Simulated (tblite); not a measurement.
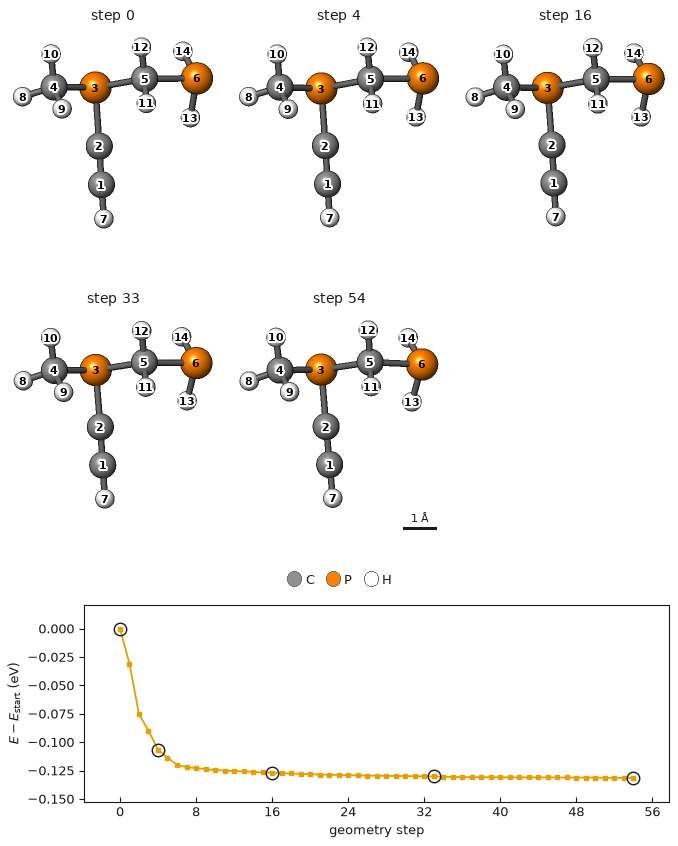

Frames of a relaxation of C$_{4}$H$_{8}$P$_{2}$, marked on the history of the run. The picture is a ball-and-stick view, seen at a tilt.

The calculation used GFN2-xTB geometry optimisation, gas phase (tblite). 

Q: What happens along the run?

A: The largest moves after the best rigid fit, 0.14 Å, are those of H7 and H13. Largest moves by element: H 0.14 Å, C 0.12 Å, P 0.10 Å. Among the contacts that change: C2–P3 1.834 → 1.768 Å, P3–C4 1.820 → 1.855 Å, C4–H10 1.106 → 1.089 Å, P6–H14 1.411 → 1.395 Å. Among the angles between lasting bonds that change: C1–C2–P3 178.8° → 174.5°, H13–P6–H14 95.5° → 91.6°, H9–C4–H10 106.9° → 109.7°. After 54 geometry steps the energy has fallen by 0.132 eV. From step 0 to 4: P3 moves most (0.05 Å), energy −0.107 eV. From step 4 to 16: C2 moves most (0.06 Å), energy −0.020 eV. From step 16 to 33: H13 moves most (0.07 Å), energy −0.003 eV. From step 33 to 54: H7 moves most (0.07 Å), energy −0.001 eV.
